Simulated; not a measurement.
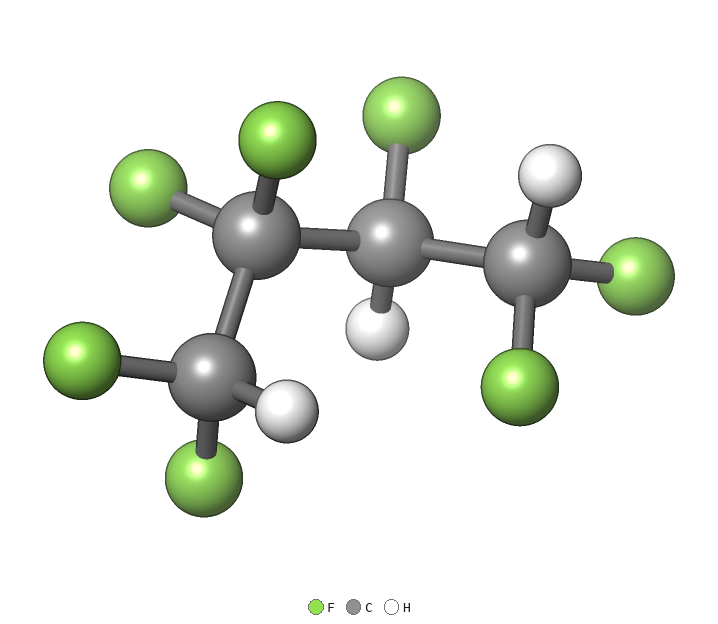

Starting geometry of the run.

Input file:

```yaml
crystal:
  periodic: [false, false, false]
  atoms:
    - {symbol: F, position_ang: [-0.654871, 1.001105, -2.591982]}
    - {symbol: C, position_ang: [0.130302, 0.670942, -1.550962]}
    - {symbol: F, position_ang: [0.651088, -0.558200, -1.796024]}
    - {symbol: C, position_ang: [-0.721354, 0.619932, -0.292508]}
    - {symbol: F, position_ang: [-1.180898, 1.887496, -0.072862]}
    - {symbol: C, position_ang: [0.042545, 0.176344, 0.957338]}
    - {symbol: F, position_ang: [1.178605, 0.905179, 1.080147]}
    - {symbol: F, position_ang: [-0.730327, 0.432079, 2.025203]}
    - {symbol: C, position_ang: [0.441848, -1.308003, 0.988698]}
    - {symbol: F, position_ang: [0.889061, -1.603711, 2.218671]}
    - {symbol: F, position_ang: [-0.651230, -2.059083, 0.736122]}
    - {symbol: H, position_ang: [0.945453, 1.395729, -1.476277]}
    - {symbol: H, position_ang: [-1.570799, -0.049899, -0.453744]}
    - {symbol: H, position_ang: [1.217578, -1.539210, 0.256980]}
basis:
  gaussian: {orbitals: def2-SVP}
hamiltonian: {xc: {name: PBE}, dispersion: d3bjatm}
md: {timestep: 0.5 fs, n_steps: 50, ensemble: nve, temperature: 1000, initial_velocities: maxwell_boltzmann, seed: 508}
```

It was started with:

```sh
dft run in.yaml --threads 4 --pin off --events-out ev --progress --plain --max-ram 66560MiB --backend cpu
```

What the program printed (its end):

```
mean field -23173.09432896 eV, -851.5955093017 hartree, gradient 2.1e-5 eV, S^2 0.000000; 1 other end points of the search recorded, 0 dependent functions left out
the calculation of the forces begins
reference -23173.09435125 eV, -851.5955101209 hartree; 45, 45 occupied and 124, 124 virtual orbitals, 1842 factors
md step    50: t =    25.00 fs  T =   540.8 K  F+E_penalty+E_count = -23173.38593298 eV  E_kin = 0.838894 eV  conserved = -23172.54703915 eV  (31 SCF iters)
Total energy: -23173.38595528 eV, -851.6062263712 hartree
Atom 0 at    -0.715053     0.948980    -2.731309 Å, force     0.882228     0.146076     1.582958 eV/Å
Atom 1 at     0.127842     0.707435    -1.630932 Å, force     1.122866     0.433459    -1.640344 eV/Å
Atom 2 at     0.580055    -0.599997    -1.829392 Å, force     0.305848     1.109906     0.261352 eV/Å
Atom 3 at    -0.626678     0.690387    -0.359517 Å, force    -1.407392     0.153811     2.462792 eV/Å
Atom 4 at    -1.163267     1.931405    -0.028288 Å, force     0.305538    -0.138539    -0.676216 eV/Å
Atom 5 at     0.063275     0.210654     1.021802 Å, force    -0.053965    -0.138116    -1.233417 eV/Å
Atom 6 at     1.231787     0.935821     1.278028 Å, force    -0.765546    -0.648350    -0.668084 eV/Å
Atom 7 at    -0.756416     0.465835     2.072725 Å, force    -0.056628    -0.139967    -0.706892 eV/Å
Atom 8 at     0.459557    -1.308605     1.012973 Å, force    -1.506571     0.171837    -2.400391 eV/Å
Atom 9 at     0.868570    -1.575696     2.196850 Å, force     0.901865    -1.071734     2.907884 eV/Å
Atom 10 at    -0.637370    -2.204471     0.691161 Å, force     1.564527     1.852037     0.295082 eV/Å
Atom 11 at     0.954255     1.516198    -1.569768 Å, force    -0.539455    -1.145611    -0.631520 eV/Å
Atom 12 at    -1.448581     0.007303    -0.638438 Å, force    -0.446407    -0.350163     0.645252 eV/Å
Atom 13 at     1.284824    -1.451833     0.277332 Å, force    -0.306908    -0.234645    -0.198455 eV/Å
Dipole moment:     0.278501     0.022705    -0.170918 e Å
```

The run converged.

Cost: the run behind this (14 atoms in its input) took 1.8 min of wall time on 4 threads of AMD EPYC 7R13. The host was shared with other jobs. The program was a development build.
